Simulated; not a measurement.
Run report: GeNH$_{5}$SeO, frequency calculation

- system: GeNH$_{5}$SeO
- method: RKS r2SCAN-D4/def2-SVP

It belongs to a series of runs on one base structure; here: vibrations at the highest image of the band. Figures and captions count atoms from 1; the log counts them from 0 in places.

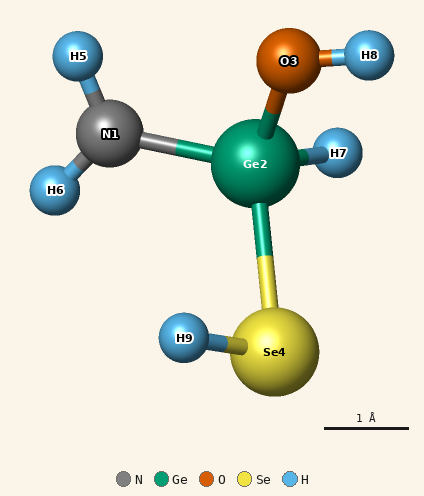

The structure as given in the input (ball-and-stick view, seen at a tilt; atoms are numbered from 1 in the order of the input). Sticks mark near contacts.

**Input**
```yaml
crystal:
  periodic: [false, false, false]
  atoms:
    - { symbol: "N", position_ang: [-0.465192, 1.236463, 0.607426] }
    - { symbol: Ge, position_ang: [0.307973, 0.023696, -0.466844] }
    - { symbol: O, position_ang: [1.568714, -0.625497, 0.6094] }
    - { symbol: Se, position_ang: [-1.314854, -1.533327, -1.182323] }
    - { symbol: H, position_ang: [0.043075, 1.650579, 1.379194] }
    - { symbol: H, position_ang: [-1.412695, 1.564511, 0.48045] }
    - { symbol: H, position_ang: [0.961269, 0.516725, -1.775785] }
    - { symbol: H, position_ang: [2.200779, -1.181396, 0.134766] }
    - { symbol: H, position_ang: [-1.800569, -1.697955, 0.196713] }
basis:
  gaussian: { orbitals: def2-SVP }
hamiltonian:
  xc: r2scan
  dispersion: d4
phonons: {}
```

Run as:
```bash
dft run input.yaml --threads 2 --pin off --max-ram 3072MiB --backend cpu --events-out ev --progress --plain --runs-dir out
```

**The program's output**
```
Engine: dft, x86_64-unknown-linux-gnu
Functional definition: r2SCAN
  parameter k0 = 0.174
  parameter k1 = 0.065
  parameter a1 = 4.9479
  exchange = r2scan_x(k0 = k0, k1 = k1, a1 = a1)
  correlation = r2scan_c
1302 factors; their error is unknown
mean field evaluation 1: about -125457.7769 eV, gradient 7.6e1 eV
mean field evaluation 2: about -125400.5909 eV, gradient 1.7e2 eV
mean field evaluation 4: about -125467.6226 eV, gradient 1.7e1 eV
mean field evaluation 8: about -125468.2172 eV, gradient 2.9e-1 eV
mean field evaluation 16: about -125468.0763 eV, gradient 2.6e-3 eV
mean field -125468.07626764 eV, -4610.8667575192 hartree, gradient 7.0e-5 eV, S^2 0.000000; 0 other end points of the search recorded, 0 dependent functions left out
the calculation of the forces begins
reference -125468.07627735 eV, -4610.8667578759 hartree; 43, 43 occupied and 74, 74 virtual orbitals, 1302 factors
these checks for a lower state are left out or cut short: stability, starts, cluster_reference, orbital_swaps, neighbouring_geometries, increment
1302 factors; their error is unknown
mean field -125468.07608653 eV, -4610.8667508634 hartree, gradient 1.3e-6 eV, S^2 0.000000; 0 other end points of the search recorded, 0 dependent functions left out
[... from here on the field's lines of each further geometry are left out, up to the last ...]
the calculation of the forces begins
reference -125468.07620947 eV, -4610.8667553816 hartree; 43, 43 occupied and 74, 74 virtual orbitals, 1302 factors
these checks for a lower state are left out or cut short: stability, starts, cluster_reference, orbital_swaps, neighbouring_geometries, increment
1302 factors; their error is unknown
mean field -125468.07621573 eV, -4610.8667556117 hartree, gradient 2.0e-6 eV, S^2 0.000000; 0 other end points of the search recorded, 0 dependent functions left out
the calculation of the forces begins
reference -125468.07622544 eV, -4610.8667559684 hartree; 43, 43 occupied and 74, 74 virtual orbitals, 1302 factors
WARN: phonons: modes at or below zero, which the zero-point energy, F, S and C_V leave out: 1, the lowest at -375.48 cm⁻¹. A minimum has none, and a first-order saddle one
Total energy: -125468.12422249 eV, -4610.8685198274 hartree
Atom 0 at    -0.465192     1.236463     0.607426 Å, force     0.007238    -0.028743    -0.041916 eV/Å
Atom 1 at     0.307973     0.023696    -0.466844 Å, force    -0.000639     0.004949    -0.012357 eV/Å
Atom 2 at     1.568714    -0.625497     0.609400 Å, force     0.007610    -0.002973     0.002773 eV/Å
Atom 3 at    -1.314854    -1.533327    -1.182323 Å, force     0.001247     0.016213     0.022171 eV/Å
Atom 4 at     0.043075     1.650579     1.379194 Å, force    -0.010213     0.006780     0.006466 eV/Å
Atom 5 at    -1.412695     1.564511     0.480450 Å, force    -0.000514     0.017494     0.014994 eV/Å
Atom 6 at     0.961269     0.516725    -1.775785 Å, force     0.003223     0.009433     0.010275 eV/Å
Atom 7 at     2.200779    -1.181396     0.134766 Å, force     0.000350    -0.003824     0.000504 eV/Å
Atom 8 at    -1.800569    -1.697955     0.196713 Å, force    -0.008301    -0.019329    -0.002910 eV/Å
Dipole moment:     0.062003     0.201981     0.056229 e Å
Vibrations: -375.48 108.75 157.55 186.14 229.40 250.97 286.05 301.29 594.62 701.94 712.56 753.37 761.74 806.88 912.51 1492.78 2101.58 2439.25 3612.01 3745.51 3852.26 cm⁻¹, zero-point energy 1.488254 eV
```

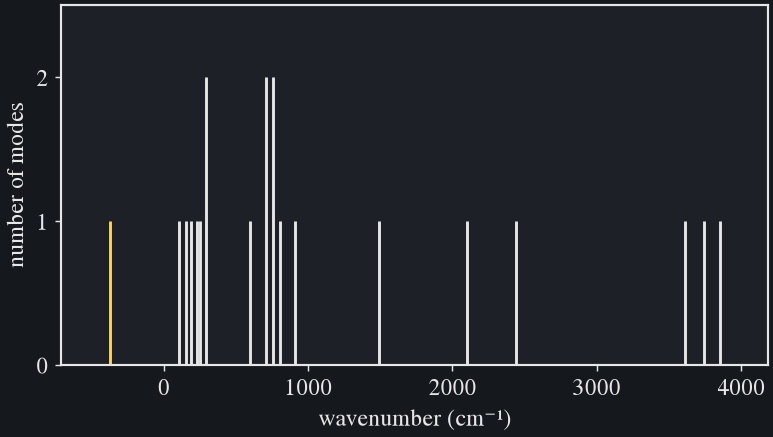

Harmonic vibrational wavenumbers from the force constants; neighbouring modes closer than 19 cm⁻¹ are counted in one stick, and imaginary ones are drawn at negative wavenumbers. 21 modes from 375i to 3852 cm⁻¹, 1 imaginary beyond 8i (375i cm⁻¹): a first-order saddle point, if the geometry is stationary.

**Summary**

- outcome: converged
- total energy: −125468.1242 eV
- mean-field energy: −125468.0763 eV
- largest force (length of the vector): 0.051 eV/Å
- hardware: 2 threads of Intel Xeon (Granite Rapids), 16 GiB of memory available, shared host
- wall time: 62 s (CPU time 2 min)
- peak memory: 0.21 GiB
